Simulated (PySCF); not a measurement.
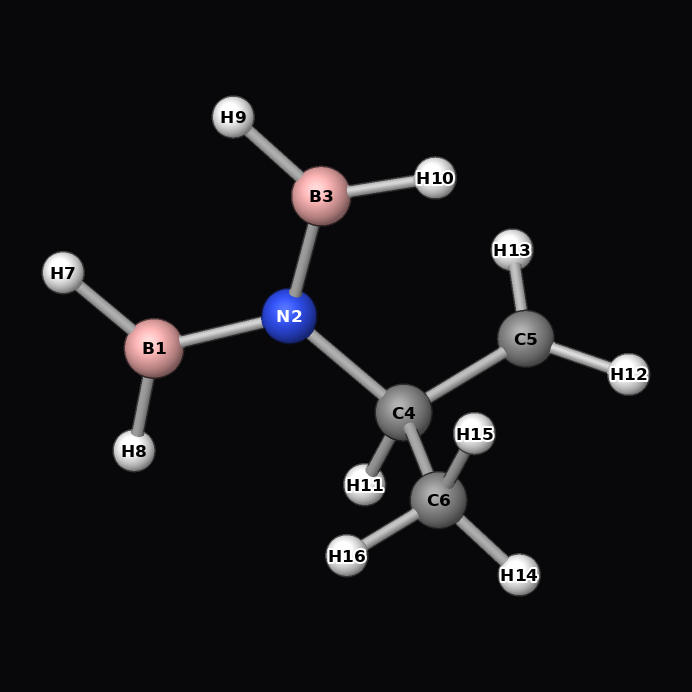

The questions are on Mulliken spin populations. Charge 0, doublet. The computed structure is the end point of a GFN2-xTB optimisation. No frequency run is at hand to confirm it as a minimum. Properties computed with UKS B3LYP, pcH-1 on B C H N, non-relativistic (PySCF 2.14.0).

### Which atom carries the largest spin population?

C5 (1.07 e).

### Which atom has the lowest spin population?

C4 (−0.07 e); a negative value comes from spin polarisation.

List the Mulliken spin populations.

```json
{"atom": "B1", "value (e)": "0.01"}
{"atom": "N2", "value (e)": "0.02"}
{"atom": "B3", "value (e)": "0.00"}
{"atom": "C4", "value (e)": "−0.07"}
{"atom": "C5", "value (e)": "1.07"}
{"atom": "C6", "value (e)": "0.01"}
{"atom": "H7", "value (e)": "0.00"}
{"atom": "H8", "value (e)": "0.00"}
{"atom": "H9", "value (e)": "0.00"}
{"atom": "H10", "value (e)": "0.00"}
{"atom": "H11", "value (e)": "0.05"}
{"atom": "H12", "value (e)": "−0.05"}
{"atom": "H13", "value (e)": "−0.05"}
{"atom": "H14", "value (e)": "0.00"}
{"atom": "H15", "value (e)": "0.00"}
{"atom": "H16", "value (e)": "0.00"}
```

Mulliken values depend strongly on the basis set. The geometry is semi-empirical. Around B such bond lengths and angles can be off by a tenth of an ångström or more and by several degrees, and values that hang on the shape move with them.

Time and hardware: the PySCF run behind this (16 atoms in its input) took 44 s on one thread of Arm Neoverse V2, with a peak memory of 1 GiB. The host was shared with other jobs.
